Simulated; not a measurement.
# Electron transmission: CN in line between two Ir chains

The transmission of CN in line between two Ir chains, at zero bias (PBE). The grey steps count the channels that the perfect lead has open at each energy, the most that could pass. Spin–orbit coupling is left out. Both spins are treated alike.

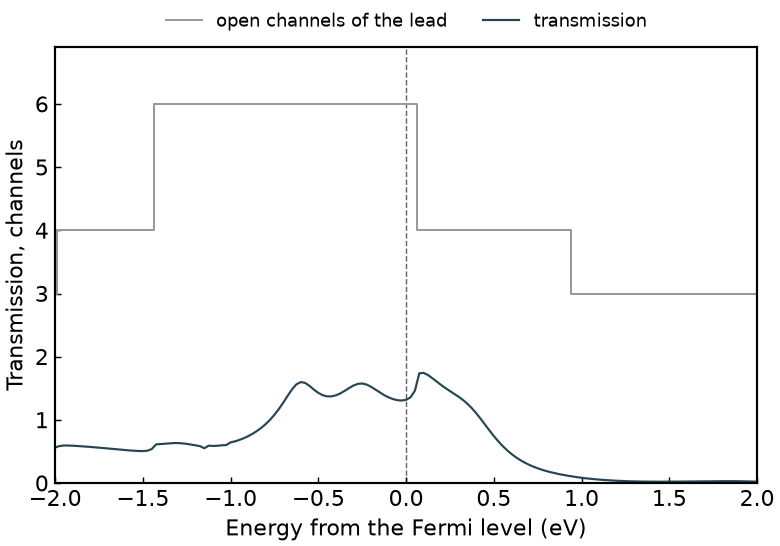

At the Fermi level the lead offers six channels for each spin, of which 1.32 get through. That makes a conductance of 1.32 G₀ (G₀ = 2e²/h) at low temperature; averaged over the energies that count at 300 K it is 1.38 G₀. Within this window the smallest share passes near 1.4 eV: 0.023 of three channels. The leads are straight, evenly spaced chains, which a free chain of such atoms needn't be. Between the leads the chain isn't straight: an atom stands 0.8 Å off the axis.

Values given without a source come from calculations.

Run time: 2.6 min on 4 threads of Arm Neoverse V1, shared host (SCF and transmission, PBE, Ir16CN, 18 atoms, k-mesh 1×1×2, cutoff 420 eV).
